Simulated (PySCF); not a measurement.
**C3H7PSi: NMR shielding calculation**

- system: C3H7PSi, SMILES CC#C[SiH2]P
- method: GIAO LC-wPBE/pcSseg-2 NMR shielding, non-relativistic, gas phase (PySCF 2.14.0)

The geometry comes from this level: PBE0-D3(BJ)/def2-SVP. Figures and captions count atoms from 1; the log counts them from 0 in places.

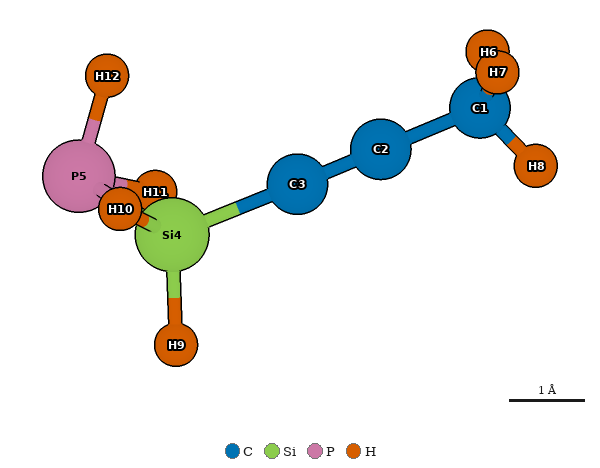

**Figure 1.** The structure (ball-and-stick view, seen at a tilt; atoms are numbered from 1 in the order of the input). Bond lengths as drawn: C–C 1.22 to 1.45 Å, C–H 1.10 Å, C–Si 1.82 Å, H–P 1.43 Å, H–Si 1.49 Å and P–Si 2.27 Å.

Summary

| quantity | value |
| --- | --- |
| outcome | converged |
| total energy | −749.121732 hartree |
| HOMO | −9.82 eV |
| LUMO | 1.85 eV |
| dipole moment | 2.53 D |
| isotropic shielding, C | 64.0 to 183.1 ppm |
| isotropic shielding, Si | 419.0 ppm |
| isotropic shielding, P | 581.2 ppm |
| isotropic shielding, H | 27.0 to 29.5 ppm |
| hardware | 1 CPU thread, shared host |
| wall time | 96 s |
| peak memory | 1.2 GiB |

Input file
```
{"job": {"kind": "nmr", "xc": "LC-wPBE", "basis": "pcSseg-2", "pop": false}, "charge": 0, "multiplicity": 1}
C      2.508702     0.392430    -0.283675
C      1.147755     0.081596     0.110103
C      0.004109    -0.179733     0.444231
Si    -1.721628    -0.551242     0.903745
P     -3.229650     0.241139    -0.590169
H      2.524160     1.024739    -1.185251
H      3.036565     0.932258     0.517951
H      3.074930    -0.525676    -0.503391
H     -1.915245    -2.028858     0.995369
H     -2.038110     0.060674     2.228420
H     -2.504319    -0.260513    -1.713621
H     -2.612585     1.528386    -0.653605
```

The first line tells a small driver script what to run in PySCF; the rest is the geometry in Å.

Launched with:
```bash
OMP_NUM_THREADS=1 python <driver script> task.json out
```

What the program printed
```
coarse grid: 10848 points
cycle   1  E = -749.0652601982  dE =  2.824e-01  |g| = 3.623e-01  |ddm| = 2.640e+00
cycle   2  E = -749.0924780262  dE = -2.722e-02  |g| = 2.321e-01  |ddm| = 1.129e+00
cycle   3  E = -749.1029539791  dE = -1.048e-02  |g| = 7.926e-02  |ddm| = 4.790e-01
cycle   4  E = -749.1044030728  dE = -1.449e-03  |g| = 3.580e-02  |ddm| = 1.454e-01
cycle   5  E = -749.1047352861  dE = -3.322e-04  |g| = 4.868e-03  |ddm| = 5.263e-02
cycle   6  E = -749.1047462617  dE = -1.098e-05  |g| = 1.470e-03  |ddm| = 1.636e-02
cycle   7  E = -749.1047475103  dE = -1.249e-06  |g| = 5.051e-04  |ddm| = 7.704e-03
final grid: 95080 points
cycle   8  E = -749.1217280689  dE = -9.863e-05  |g| = 6.507e-03  |ddm| = 1.045e-01
cycle   9  E = -749.1217310487  dE = -2.980e-06  |g| = 3.372e-03  |ddm| = 8.303e-03
cycle  10  E = -749.1217322524  dE = -1.204e-06  |g| = 5.077e-04  |ddm| = 2.617e-03
cycle  11  E = -749.1217322944  dE = -4.199e-08  |g| = 3.775e-04  |ddm| = 1.010e-03
cycle  12  E = -749.1217323279  dE = -3.357e-08  |g| = 4.765e-05  |ddm| = 4.468e-04
cycle  13  E = -749.1217323287  dE = -7.714e-10  |g| = 1.154e-05  |ddm| = 1.296e-04
```

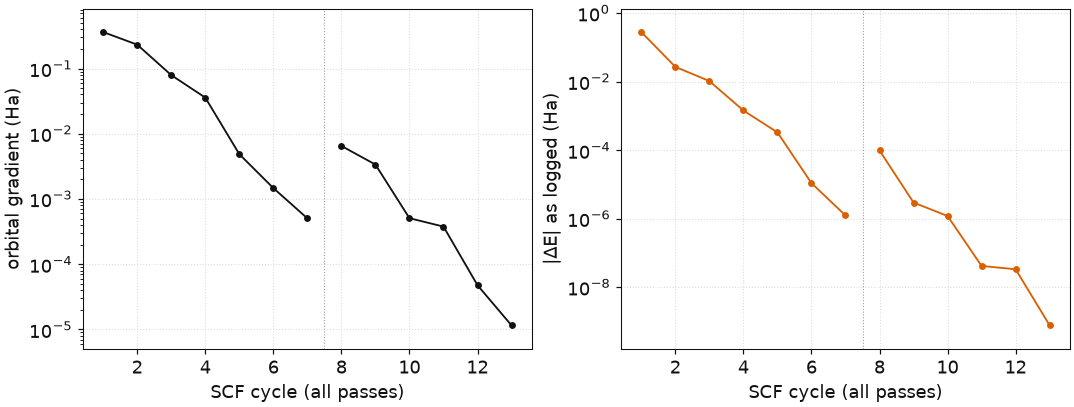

**Figure 2.** Convergence of the self-consistent field: orbital gradient and size of the energy change against the SCF cycle. The dotted line marks the change from a coarse to the final integration grid. The first 7 cycles use a coarse grid, the final grid takes over at cycle 8, and the field converges after 13 cycles in all.

```
converged SCF energy = -749.1217323287

GIAO shielding tensors (ppm)
atom      isotropic    diamagn.    paramagn.     s11        s22        s33       span
  0 C      183.063     238.497     -55.434    174.878    175.127    199.184     24.306
  1 C       63.974     265.116    -201.142    -34.312    -31.099    257.333    291.646
  2 C      100.370     262.526    -162.156      8.091     16.949    276.070    267.979
  3 Si     418.982     879.494    -460.512    385.074    433.398    438.473     53.399
  4 P      581.226     966.501    -385.275    549.247    569.143    625.288     76.041
  5 H       29.526      29.012       0.515     24.614     27.956     36.010     11.396
  6 H       29.534      27.860       1.673     24.681     27.601     36.319     11.638
  7 H       29.545      28.127       1.418     24.704     27.622     36.309     11.606
  8 H       26.984      29.695      -2.711     23.245     25.709     31.998      8.753
  9 H       26.985      29.587      -2.602     23.251     25.704     32.000      8.749
 10 H       29.526      31.722      -2.195     25.271     26.960     36.348     11.076
 11 H       29.516      31.580      -2.064     25.267     26.949     36.331     11.064
```

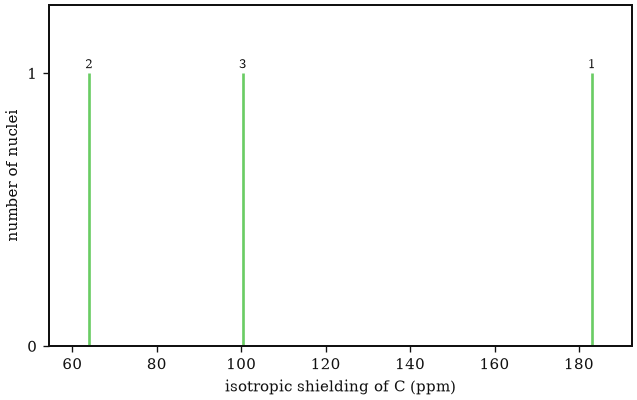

**Figure 3.** Isotropic shieldings of the carbon nuclei in this fixed geometry, labelled by atom number; shielding grows to the right, so chemical shift grows to the left. The least shielded is C2 (64.0 ppm), the most shielded C1 (183.1 ppm).

Hardware used: one thread of Arm Neoverse N1. The machine was shared with other jobs.
